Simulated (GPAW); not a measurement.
Geometry relaxation of CH$_{3}$BFN (part 1 of 5)

The run: geometry relaxation of CH$_{3}$BFN, SMILES FC1BN1. Method and program: LDA (PW92)/plane waves, RKS, scalar-relativistic datasets (GPAW 26.7.0).

The atoms were displaced at random from an optimised geometry.

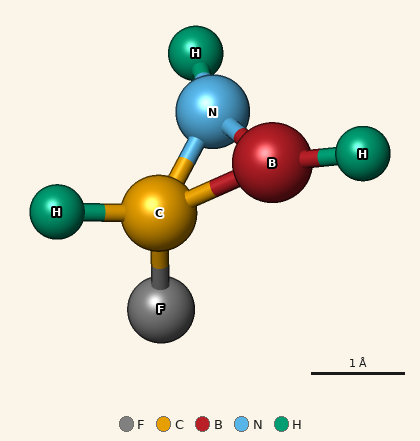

*The structure as given in the input (ball-and-stick view, seen at a tilt).*

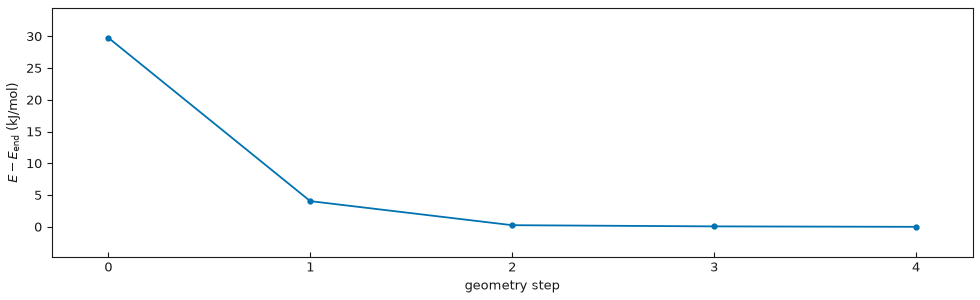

*Progress of the relaxation, step by step (steps are counted from 0).*

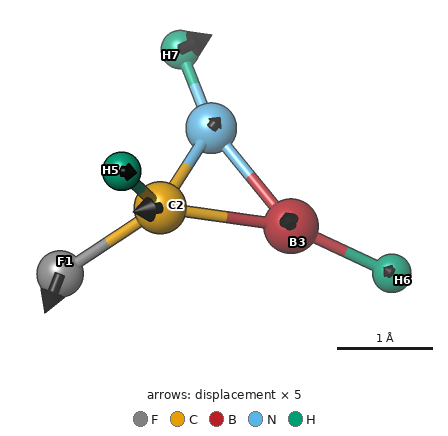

*The starting structure with the displacements as black arrows, magnified 5 times (ball-and-stick view, seen at a tilt). The two geometries are laid on each other by the best rigid fit.*

After 4 geometry steps the energy has fallen by 29.8 kJ/mol. Largest force component: 4.4 eV/Å at the start, 0.022 eV/Å at the end. F1 moves most after the best rigid fit: 0.091 Å. By element the largest moves are F 0.091 Å, H 0.081 Å, C 0.071 Å, B 0.044 Å, N 0.032 Å. Among the contacts that change: C2–N4 1.332 → 1.415 Å, C2–B3 1.481 → 1.545 Å, C2–H5 1.147 → 1.097 Å, F1–C2 1.352 → 1.386 Å. Among the angles that change: F1–C2–H5 102.1° → 108.5°, B3–C2–N4 58.6° → 54.2°, C2–B3–H6 161.3° → 157.2°. (Atoms are counted from 1 in the order of the input.)

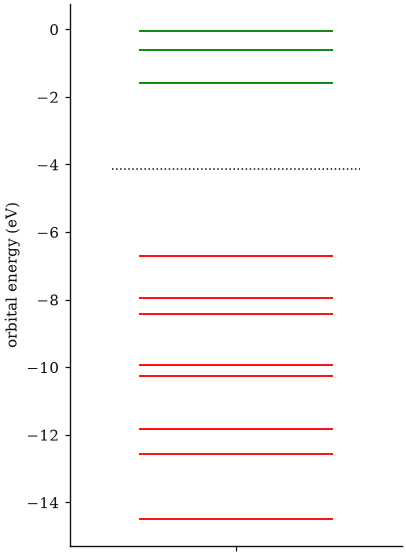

*Orbital energies near the frontier; the dotted line parts filled from empty levels, and levels within 0.02 eV of each other stand side by side.*

Highest filled −6.70 eV, lowest empty −1.60 eV, 5.10 eV apart.

These pictures come from the run below.

**Input (ch3bfn_relax.py)**
```python
from ase.io import write
from ase.io.zmatrix import parse_zmatrix
from ase.optimize import GPMin
from gpaw import GPAW, PW

# Geometry
zmat = """
F
C 1 r2
B 2 r3 1 a3
N 2 r4 1 a4 3 d4
H 2 r5 4 a5 3 d5
H 3 r6 4 a6 2 d6
H 4 r7 2 a7 5 d7
"""
values = dict(r2=1.352492, r3=1.481021, a3=122.27955, r4=1.331963, a4=113.59182, d4=66.58913, r5=1.14727, a5=120.82763, d5=123.61252, r6=1.19407, a6=142.90715, d6=174.06904, r7=1.015843, a7=134.79899, d7=-57.80231)
mol = parse_zmatrix(zmat, defs=values)
mol.center(vacuum=4.5)

# GPAW settings
calc = GPAW(mode={'name': 'pw', 'ecut': 700},
            xc='LDA',
            convergence={'density': 1e-06},
            maxiter=60,
            symmetry='off',
            txt='-')
mol.calc = calc

opt = GPMin(mol, trajectory='ch3bfn.traj')
converged = opt.run(fmax=0.05, steps=40)
print('Converged:', converged)
print(f'Final energy            {mol.get_potential_energy():.5f} eV')
print(f'r(H4-C1)                {mol.get_distance(4, 1):.4f} Ang')
print(f'r(H6-N3)                {mol.get_distance(6, 3):.4f} Ang')
write('relaxed.xyz', mol)
```

Command:
```bash
OMP_NUM_THREADS=1 python ch3bfn_relax.py
```

**Log**
```
__  _  _
 | _ |_)|_||  |
 |__||  | ||/\| - 26.7.0

units:  Angstrom and eV
cores:  1
OpenMP: False

Versions:
  Python: 3.12.14
  ASE:    3.29.0
  Numpy:  2.5.5
  Scipy:  1.18.1
  Libxc:  7.0.0

        _gpaw.cpython-312-x86_64-linux-gnu.so

Input parameters:
  mode=PW(ecut=700),
  convergence={'density': 1e-06},
  maxiter=60,
  symmetry=Symmetry(point_group=False, time_reversal=False),
  xc=XC(name='LDA')

Diagonalizing LCAO Hamiltonian
Converting LCAO to pw mode
         .----------------------------.
        /|                            |
       / |                            |
      /  |                            |
     /   |                            |
    /    |                            |
   /     |                            |
  /      |                            |
 *       |                            |
 |       |                            |
 |       |           H                |
 |       |           N  H             |
 |       |      F  C  B               |
 |       |                            |
 |       .---------H------------------.
 |      /                            /
 |     /                            /
 |    /                            /
 |   /                            /
 |  /                            /
 | /                            /
 |/                            /
 *----------------------------*

Atoms  # Å, Bohr magnetons
|   | symbol |        x |        y |        z |    initial magnetic moments |
|---|--------|----------|----------|----------|-----------------------------|
| 0 |      F | 4.500000 | 5.564978 | 4.857760 | ( 0.0000,  0.0000,  0.0000) |
| 1 |      C | 5.852492 | 5.564978 | 4.857760 | ( 0.0000,  0.0000,  0.0000) |
| 2 |      B | 6.643432 | 6.817111 | 4.857760 | ( 0.0000,  0.0000,  0.0000) |
| 3 |      N | 6.385568 | 6.049965 | 5.977914 | ( 0.0000,  0.0000,  0.0000) |
| 4 |      H | 6.092975 | 4.500000 | 4.505315 | ( 0.0000,  0.0000,  0.0000) |
| 5 |      H | 7.131847 | 7.846316 | 4.500000 | ( 0.0000,  0.0000,  0.0000) |
| 6 |      H | 6.382457 | 5.766300 | 6.953343 | ( 0.0000,  0.0000,  0.0000) |

Unit cell  # Å
| periodic |         x |         y |         z |   lengths |    angles |
|----------|-----------|-----------|-----------|-----------|-----------|
|       no | 11.631847 |  0.000000 |  0.000000 | 11.631847 | 90.000000 |
|       no |  0.000000 | 12.346316 |  0.000000 | 12.346316 | 90.000000 |
|       no |  0.000000 |  0.000000 | 11.453343 | 11.453343 | 90.000000 |

Number of symmetries: 1
Symmetry operations  # r_c * U_cc + t_c -> r_c
|   | kind |            matrix            |
|---|------|------------------------------|
| 0 |  E   |  1, 0, 0,  0, 1, 0,  0, 0, 1 |

BZ-sampling:
  Number of BZ points: 1
  Number of IBZ points: 1

  Monkhorst-Pack size: [1, 1, 1]
  Monkhorst-Pack shift: [0, 0, 0]

K-points  # in reciprocal-cell coordinates
|   |                                coordinates |     weight |
|---|--------------------------------------------|------------|
| 0 | (  0.00000000,   0.00000000,   0.00000000) | 1.00000000 |

Plane wave coefficients: 34586
Cutoff: 700.0 eV

Spin-components: 1 (collinear spins)
Bands:           18
Projectors:      29
Spin-degeneracy: 2
Datatype:        float64

  Storage: CPU
  Wave functions: 9_960_768 bytes (9_960_768 per core)
  Projectors: 21_581_664 bytes (21_581_664 per core)

Parallelization:
  kpt:    1
  domain: 1
  band:   1

Density:
  Valence electrons: 22.0
  Components: 1
  Grid points: [72 80 70]
  Charge: 0.0  # |e|

Potential:
  Grid points: [72 80 70]

species:
  F:
    name:    Fluorine
    Z:       9.0
    valence: 7
    core:    2
    charge:  0.0  # [|e|]
    file:    F.LDA.gz
    compensation charges:
      type: gauss
      rc: 0.20  # [Å]
      lmax: 2
    cutoffs:
      filter: 1.14  # [Å]
      core: 0.74  # [Å]
    projectors
    | kind |    occ | energy [eV] | rcut [Å] |
    |------|--------|-------------|----------|
    |   2s |  2.000 |     -29.647 |    0.635 |
    |   2p |  5.000 |     -11.293 |    0.635 |
    |    s |        |      -2.435 |    0.635 |
    |    p |        |      15.918 |    0.635 |
    |    d |        |       0.000 |    0.635 |

    Using partial waves for F as LCAO basis

  C:
    name:    Carbon
    Z:       6.0
    valence: 4
    core:    2
    charge:  0.0  # [|e|]
    file:    C.LDA.gz
    compensation charges:
      type: gauss
      rc: 0.20  # [Å]
      lmax: 2
    cutoffs:
      filter: 1.14  # [Å]
      core: 1.14  # [Å]
    projectors
    | kind |    occ | energy [eV] | rcut [Å] |
    |------|--------|-------------|----------|
    |   2s |  2.000 |     -13.639 |    0.635 |
    |   2p |  2.000 |      -5.414 |    0.635 |
    |    s |        |      13.573 |    0.635 |
    |    p |        |      21.797 |    0.635 |
    |    d |        |       0.000 |    0.635 |

    Using partial waves for C as LCAO basis

  B:
    name:    Boron
    Z:       5.0
    valence: 3
    core:    2
    charge:  0.0  # [|e|]
    file:    B.LDA.gz
    compensation charges:
      type: gauss
      rc: 0.20  # [Å]
      lmax: 2
    cutoffs:
      filter: 1.14  # [Å]
      core: 1.42  # [Å]
    projectors
    | kind |    occ | energy [eV] | rcut [Å] |
    |------|--------|-------------|----------|
    |   2s |  2.000 |      -9.383 |    0.635 |
    |   2p |  1.000 |      -3.714 |    0.635 |
    |    s |        |      17.828 |    0.635 |
    |    p |        |      23.498 |    0.635 |
    |    d |        |       0.000 |    0.635 |

    Using partial waves for B as LCAO basis

  N:
    name:    Nitrogen
    Z:       7.0
    valence: 5
    core:    2
    charge:  0.0  # [|e|]
    file:    N.LDA.gz
    compensation charges:
      type: gauss
      rc: 0.18  # [Å]
      lmax: 2
    cutoffs:
      filter: 1.11  # [Å]
      core: 0.96  # [Å]
    projectors
    | kind |    occ | energy [eV] | rcut [Å] |
    |------|--------|-------------|----------|
    |   2s |  2.000 |     -18.420 |    0.603 |
    |   2p |  3.000 |      -7.237 |    0.529 |
    |    s |        |       8.791 |    0.603 |
    |    p |        |      19.974 |    0.529 |
    |    d |        |       0.000 |    0.577 |

    Using partial waves for N as LCAO basis

  H:
    name:    Hydrogen
    Z:       1.0
    valence: 1
    core:    0
    charge:  0.0  # [|e|]
    file:    H.LDA.gz
    compensation charges:
      type: gauss
      rc: 0.15  # [Å]
      lmax: 2
    cutoffs:
      filter: 0.85  # [Å]
      core: 0.53  # [Å]
    projectors
    | kind |    occ | energy [eV] | rcut [Å] |
    |------|--------|-------------|----------|
    |   1s |  1.000 |      -6.353 |    0.476 |
    |    s |        |      20.858 |    0.476 |
    |    p |        |       0.000 |    0.476 |

    Using partial waves for H as LCAO basis

Reference energy: -5887.636932  # eV

eigensolver:
  PPCG
  Converge bands: occupied
  niter=2

density mixing:
  MSR1-Mixer
  Pratt-step length: 0.05
  Maximum mixing coefficient: 0.75
  Old densities: 10
  SVD Regularization: 0.005
  Good broyden scale: 1.0
  Trust region scale: 1.0
  Backstep threshold: 4.0
  History deletion threshold: 6.0
  Fourier metric: weight=20.0, sigma=0.015

occupation numbers:
  # Zero width

poisson solver:
  ecut: 5600.0  # eV

xc functional:
  name: None

Initialization done in: 6.663 s

convergence criteria:
- Maximum integral of absolute [dens]ity change: 1e-06 electrons / valence electron
- Maximum [total energy] change in last 3 cyles: 0.0005 eV / valence electron
- Maximum integral of absolute [eigenst]ate change: 4e-08 eV^2 / valence electron
maximum number of iterations: 60

SCF iterations
|iter     |     time |      energy | eigst |  dens |
|---------|----------|-------------|-------|-------|
|iter:   1| 00:00:08 |  -44.120541 | +0.61 |       |
|iter:   2| 00:00:11 |  -43.422127 | -1.08 | -0.70 |
|iter:   3| 00:00:14 |  -40.154884 | -0.43 | -0.73 |
|iter:   4| 00:00:16 |  -40.068207 | -1.83 | -1.35 |
|iter:   5| 00:00:19 |  -40.064511 | -2.78 | -1.80 |
|iter:   6| 00:00:22 |  -40.063622c| -3.42 | -2.29 |
|iter:   7| 00:00:25 |  -40.063639c| -4.52 | -2.65 |
|iter:   8| 00:00:28 |  -40.063642c| -5.29 | -3.31 |
|iter:   9| 00:00:32 |  -40.063642c| -6.58 | -3.80 |
|iter:  10| 00:00:35 |  -40.063642c| -7.77c| -4.28 |
|iter:  11| 00:00:37 |  -40.063642c| -8.17c| -4.85 |
|iter:  12| 00:00:40 |  -40.063642c| -8.72c| -5.59 |
|iter:  13| 00:00:43 |  -40.063642c| -9.15c| -6.11c|

Converged in 13 steps
SCF loop duration: 35.899 s (2.761 s/step)
Energy contributions relative to reference atoms: (reference = -5887.636932)

Energy contributions:
  Kinetic:          48.388436
  Coulomb:         -47.474816
  Zero:              0.228967
  External:          0.000000
  Xc:              -41.206228
  Entropy:           0.000000
  Spinorbit:         0.000000
  ----------------------------
  Free energy:     -40.063642
  Extrapolated:    -40.063642

dipole moment: (0.363441, -0.045553, 0.305480)  # |e|*Ang

Fermi level: -4.069
Eigenvalues  # (at kpt = [0.000, 0.000, 0.000])
| band index |      eig [eV] | occ [0-2] |
|------------|---------------|-----------|
|          0 |       -29.703 |     2.000 |
|        ... |               |           |
|          3 |       -14.318 |     2.000 |
|          4 |       -12.426 |     2.000 |
|          5 |       -11.840 |     2.000 |
|          6 |       -10.117 |     2.000 |
|          7 |        -9.601 |     2.000 |
|          8 |        -8.063 |     2.000 |
|          9 |        -7.565 |     2.000 |
|         10 |        -6.558 |     2.000 |
|         11 |        -1.579 |     0.000 |
|         12 |        -0.367 |     0.000 |
|         13 |         0.209 |     0.000 |
|         14 |         0.428 |     0.000 |
|         15 |         0.813 |     0.000 |
|         16 |         0.916 |     0.000 |
|         17 |         0.969 |     0.000 |

Gap: 4.979 eV
Transition (v -> c):
  (s=0, k=0, n=10, [0.00, 0.00, 0.00]) -> (s=0, k=0, n=11, [0.00, 0.00, 0.00])
No difference between direct/indirect transitions
vacuum-level: 0.243  # V

Forces  # eV/Ang
|        x |        y |        z |
|----------|----------|----------|
| -2.00032 |  0.40845 | -0.28961 |  # F    0
| -0.74693 | -4.35411 | -2.48021 |  # C    1
|  0.67629 |  1.03794 |  1.10545 |  # B    2
|  1.75172 |  1.89357 |  1.32106 |  # N    3
|  0.25351 |  1.13475 |  0.19061 |  # H    4
| -0.03232 | -0.15339 | -0.00441 |  # H    5
|  0.09992 |  0.03172 |  0.15845 |  # H    6

Force computation time: 3.127  # s
       Step     Time          Energy          fmax
GPMin:    0 00:00:46      -40.063642        5.066324
         .----------------------------.
        /|                            |
       / |                            |
      /  |                            |
     /   |                            |
    /    |                            |
   /     |                            |
  /      |                            |
 *       |                            |
 |       |                            |
 |       |           H                |
 |       |           N  H             |
 |       |      F     B               |
 |       |         C                  |
 |       .---------H------------------.
 |      /                            /
 |     /                            /
 |    /                            /
 |   /                            /
 |  /                            /
 | /                            /
 |/                            /
 *----------------------------*
```

Time and hardware: the GPAW run behind this (7 atoms in its input) took 8.7 min of wall time on one thread of Intel Xeon Platinum 8259CL (Skylake/Cascade Lake). The host was shared, so the time is rough.
